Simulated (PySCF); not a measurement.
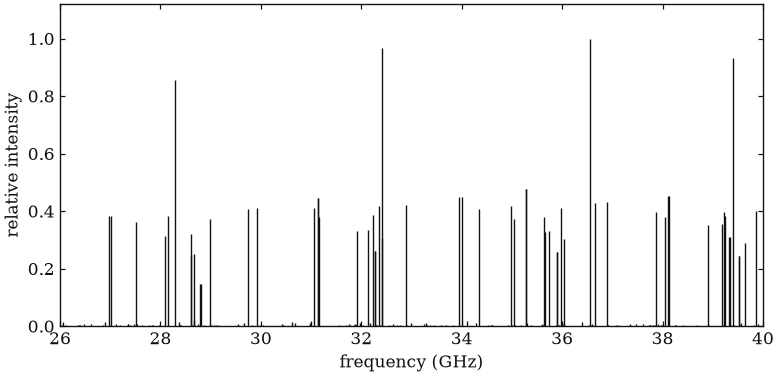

C₇H₉FO, SMILES C#C[C@@H]1CC[C@@]1(F)OC. Simulated rotational absorption lines between 26 and 40 GHz at 5 K: rigid rotor with the equilibrium constants and dipole of one optimised conformer (PBE0-D3(BJ)/def2-SVP, PySCF 2.14.0), commonest isotopes; no centrifugal distortion, hyperfine structure, internal rotation or nuclear-spin weights; lines within 1 MHz of each other are summed.

Q: What are the rotational constants, and what kind of rotor is it?

A: Rotational constants A, B, C = 2.066, 1.620, 1.155 GHz; Ray's κ = 0.02, an asymmetric top midway between the limits.

Q: Which dipole components drive the lines?

A:
|μa|, |μb|, |μc| = 0.16, 0.01, 1.22 D; c-type lines carry 98 % of the intensity in this range.

Known limits of this run: coarse grid, loose stop and no frequency check, small forces are noise and the end may be a saddle.

Timing: the PBE0-D3(BJ)/def2-SVP geometry optimisation behind this (18 atoms in its input) took 4.8 min (wall time) on one thread of Arm Neoverse N1, with a peak memory of 0.75 GiB. The host was shared with other jobs.
